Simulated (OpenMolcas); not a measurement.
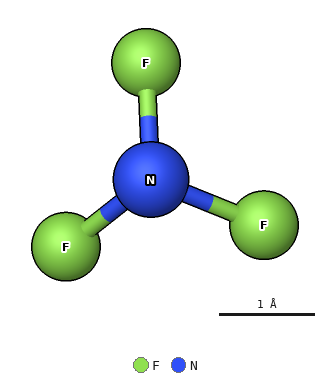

The input geometry (ball-and-stick view, seen on its broad side). Bond lengths as drawn: F–N 1.36 Å.

**Molecular dynamics of NF3 (part 1 of 5)**

- system: NF3, SMILES FN(F)F
- method: CASSCF/STO-3G (OpenMolcas 26.06)

The geometry comes from this level: PBE0-D4/def2-TZVP.

### Log
```
--- Start Module: gateway ---

                                              &GATEWAY

                       available to each process: 1.9 GB of memory, 1 thread

++    Symmetry information:
      ---------------------

                    Character Table for C1

                             E
                    a        1  x, y, xy, Rz, z, xz, Ry, yz, Rx, I
--

++    Basis set information:
      ----------------------

      Basis set label: F.STO-3G.........

      Electronic valence basis set:
      ------------------
      Associated Effective Charge   9.000000 au
      Associated Actual Charge      9.000000 au
      Nuclear Model: Point charge

      Shell  nPrim  nBasis  Cartesian Spherical Contaminant
         s       6       2        X
         p       3       1        X

      Basis set label: N.STO-3G.........

      Electronic valence basis set:
      ------------------
      Associated Effective Charge   7.000000 au
      Associated Actual Charge      7.000000 au
      Nuclear Model: Point charge

      Shell  nPrim  nBasis  Cartesian Spherical Contaminant
         s       6       2        X
         p       3       1        X

      Basis set label: F.STO-3G.........

      Electronic valence basis set:
      ------------------
      Associated Effective Charge   9.000000 au
      Associated Actual Charge      9.000000 au
      Nuclear Model: Point charge

      Shell  nPrim  nBasis  Cartesian Spherical Contaminant
         s       6       2        X
         p       3       1        X
--

++    Molecular structure info:
      -------------------------

                    ************************************************
                    **** Cartesian Coordinates / bohr, angstrom ****
                    ************************************************

     Center  Label                x              y              z                     x              y              z
        1      F1               1.160311       0.000643       2.016205              0.614010       0.000340       1.066930
        2      N2               0.667867      -0.140123      -0.503140              0.353420      -0.074150      -0.266250
        3      F3              -1.202395      -1.901990      -0.590048             -0.636280      -1.006490      -0.312240
        4      F4              -0.625783       2.041490      -0.923018             -0.331150       1.080310      -0.488440

                    ***************************************
                    *    InterNuclear Distances / bohr    *
                    ***************************************

               1 F1            2 N2            3 F3            4 F4
    1 F1       0.000000
    2 N2       2.570878        0.000000
    3 F3       3.999368        2.570916        0.000000
    4 F4       3.999278        2.570849        3.999299        0.000000

                    *******************************************
                    *    InterNuclear Distances / angstrom    *
                    *******************************************

               1 F1            2 N2            3 F3            4 F4
    1 F1       0.000000
    2 N2       1.360450        0.000000
    3 F3       2.116375        1.360470        0.000000
    4 F4       2.116327        1.360435        2.116338        0.000000

                    **************************************
                    *    Valence Bond Angles / degree    *
                    **************************************
                          Atom centers                 Phi
                      1 F1       2 N2       3 F3       102.12
                      1 F1       2 N2       4 F4       102.12
                      3 F3       2 N2       4 F4       102.12
--

            Nuclear Potential Energy            134.27605955 au

--- Stop Module: gateway /rc=_RC_ALL_IS_WELL_ ---

>>> COPY step2.RasOrb step18.RasOrb

>>> EXPORT MOLCAS_MAXITER = 10

--- Start Module: seward ---

                                              &SEWARD

                       available to each process: 1.9 GB of memory, 1 thread

               SEWARD will generate:
                  Multipole Moment integrals up to order  2
                  Kinetic Energy integrals
                  Nuclear Attraction integrals (point charge)
                  One-Electron Hamiltonian integrals
                  Velocity integrals
                  Orbital angular momentum around ( -0.0470   0.0099   0.0354 )
                  Velocity quadrupole around ( -0.0470   0.0099   0.0354 )
                  RI decomposed two-electron repulsion integrals stored Cholesky style
                   - acCD auxiliary basis
                   - CD Threshold:   1.00E-04

                   Integrals are discarded if absolute value <: 1.00E-14
                   Integral cutoff threshold is set to       <: 1.00E-16

            Nuclear Potential Energy            134.27605955 au

      Basis set specifications :
      Symmetry species         a
      Basis functions           20

--- Stop Module: seward /rc=_RC_ALL_IS_WELL_ ---
--- Module seward spent 1 second ---

--- Start Module: rasscf ---

                                              &RASSCF

                       available to each process: 1.9 GB of memory, 1 thread

      Header of the ONEINT file:
      --------------------------

      OrdInt status: non-squared

      Cartesian coordinates in angstrom:
      -----------------------------------------------------
      No.  Label        X            Y            Z
      -----------------------------------------------------
       1   F1         0.61401000   0.00034000   1.06693000
       2   N2         0.35342000  -0.07415000  -0.26625000
       3   F3        -0.63628000  -1.00649000  -0.31224000
       4   F4        -0.33115000   1.08031000  -0.48844000
      -----------------------------------------------------
      Nuclear repulsion energy =  134.27605955

++    Wave function specifications:
      -----------------------------

      Number of closed shell electrons          30
      Number of electrons in active shells       4
      Max number of holes in RAS1 space          0
      Max nr of electrons in RAS3 space          0
      Number of inactive orbitals               15
      Number of active orbitals                  4
      Number of secondary orbitals               1
      Spin quantum number                      0.0
      State symmetry                             1
--

++    Orbital specifications:
      -----------------------

      Symmetry species                           1
                                                 a
      Frozen orbitals                            0
      Inactive orbitals                         15
      Active orbitals                            4
      RAS1 orbitals                              0
      RAS2 orbitals                              4
      RAS3 orbitals                              0
      Secondary orbitals                         1
      Deleted orbitals                           0
      Number of basis functions                 20
--

++    CI expansion specifications:
      ----------------------------

      Number of CSFs                            20
      Number of spin combinations               21
      Number of determinants                    36
      Number of root(s) required                 2
      Root chosen for geometry opt.              1
      CI roots used                              1     2
      weights                                0.500 0.500
      highest root included in the CI            2
      max. size of the explicit Hamiltonian     20
--

++    Optimization specifications:
      ----------------------------

      RASSCF algorithm: LK RI/DF
      Maximum number of macro iterations       200
      Maximum number of SX iterations          100
      Threshold for RASSCF energy            1.000E-08
      Threshold for max MO rotation          1.000E-01
      Threshold for max BLB element          1.000E-04
      Level shift parameter                  5.000E-01
      Make Quasi-Newton update
--

      The MO-coefficients are taken from the file:
      step18.RasOrb
      Title: RASSCF average (pseudo-natural) orbitals

      Total molecular charge    0.00

      ************************************************************************************************************************
      *                                            Wave function control section                                             *
      ************************************************************************************************************************

                                         RASSCF iterations: Energy and convergence statistics
                                         ----------------------------------------------------

          iter iter root      energy       change     param      element    value   shift minimum  type update hh:mm:ss
 Nr of preliminary CI iterations:   1
        1   1    3    0  -347.57614188    0.00E+00   5.29E-06   12  20 1 -2.39E-06   0.04   0.00    SX    NO    0:00:00
        2   1    3    0  -347.57614188   -5.05E-11   2.71E-06   12  18 1 -1.26E-06   0.04   0.00    SX    NO    0:00:00
        3   1    3    0  -347.57614188   -1.64E-11   1.87E-06   12  18 1 -7.97E-07   0.04   0.00    SX    NO    0:00:00
        4   1    2    0  -347.57614188   -2.56E-12   1.29E-06   12  18 1 -5.27E-07   0.04   0.00    SX    NO    0:00:00
      Convergence after  4 iterations
        5   1    2    0  -347.57614188   -2.73E-12   1.29E-06   12  18 1 -3.69E-07   0.04   0.00    SX    NO    0:00:00

      ************************************************************************************************************************
                                                      Wave function printout:
                       occupation of active orbitals, and spin coupling of open shells (u,d: Spin up or down)
      ************************************************************************************************************************

      Note: transformation to natural orbitals
      has been made, which may change the order of the CSFs.

      printout of CI-coefficients larger than  0.05 for root  1
      energy=    -347.765264
      conf/sym  1111     Coeff  Weight
             1  2200  -0.98639 0.97297
             9  ud20   0.07088 0.00502
            12  0220   0.13236 0.01752

      printout of CI-coefficients larger than  0.05 for root  2
      energy=    -347.387019
      conf/sym  1111     Coeff  Weight
             3  2u0d  -0.98419 0.96863
            10  udud   0.08997 0.00809
            18  0u2d  -0.12939 0.01674

      Natural orbitals and occupation numbers for root  1
      sym 1:   1.953108   1.997781   0.046830   0.002281

      Natural orbitals and occupation numbers for root  2
      sym 1:   1.953739   1.046500   0.047285   0.952476

      ************************************************************************************************************************
      *                                                    Final results                                                     *
      ************************************************************************************************************************

++    Final optimization conditions:
      ------------------------------

      Average CI energy                            -347.57614188
      RASSCF energy for state  1                   -347.76526442
      Super-CI energy                                -0.00000000
      RASSCF energy change                           -0.00000000
      Max change in MO coefficients               1.376E-06
      Max non-diagonal density matrix element     1.287E-06
      Maximum BLB matrix element                 -3.691E-07
      (orbital pair  12,  18 in symmetry   1)
      Norm of electronic gradient            1.208E-01
--

      Final state energy(ies):
      ------------------------

::    RASSCF root number  1 Total energy:   -347.76526442
::    RASSCF root number  2 Total energy:   -347.38701935
      Von Neumann Entropy (Root   1) =  0.17300

      Mulliken population analysis for root number:  1
      -----------------------------------------------

++    Molecular charges:
      ------------------

      Mulliken charges per centre
      ---------------------------

                F1      N2      F3      F4
      Total    9.0896  6.7224  9.0334  9.1545

      N-E     -0.0896  0.2776 -0.0334 -0.1545

      Total electronic charge=   34.000000

      Total            charge=   -0.000000
--

      Expectation values of various properties for root number:  1
      -----------------------------------------------------------

++    Molecular properties:
      ---------------------

      Charge (e):
                      =   -0.0000
      Dipole Moment (debye):
      Origin of the operator (angstrom)=   -0.0249    0.0052    0.0187
                   X= -2.2595E-01               Y= -4.3272E-01               Z=  1.4824E-01           Total=  5.1017E-01
      Quadrupole Moment (debye*angstrom):
      Origin of the operator (angstrom)=   -0.0249    0.0052    0.0187
                  XX= -1.7531E+01              XY=  2.9787E-01              XZ= -8.7522E-03              YY= -1.7713E+01
                  YZ=  2.0549E-01              ZZ= -1.7683E+01
      In traceless form (debye*angstrom)
                  XX=  1.6677E-01              XY=  4.4680E-01              XZ= -1.3128E-02              YY= -1.0543E-01
                  YZ=  3.0824E-01              ZZ= -6.1339E-02
--

      Von Neumann Entropy (Root   2) =  1.15934

      Mulliken population analysis for root number:  2
      -----------------------------------------------

++    Molecular charges:
      ------------------

      Mulliken charges per centre
      ---------------------------

                F1      N2      F3      F4
      Total    9.0764  7.0722  9.0792  8.7722

      N-E     -0.0764 -0.0722 -0.0792  0.2278

      Total electronic charge=   34.000000

      Total            charge=   -0.000000
--

      Expectation values of various properties for root number:  2
      -----------------------------------------------------------

++    Molecular properties:
      ---------------------
```

Timing: the OpenMolcas run behind this (4 atoms in its input) took 39 s of wall time on one thread of AMD EPYC 7R43 (Zen 3). Launch command: `pymolcas step18.inp > step18.log`. The host was shared with other jobs.
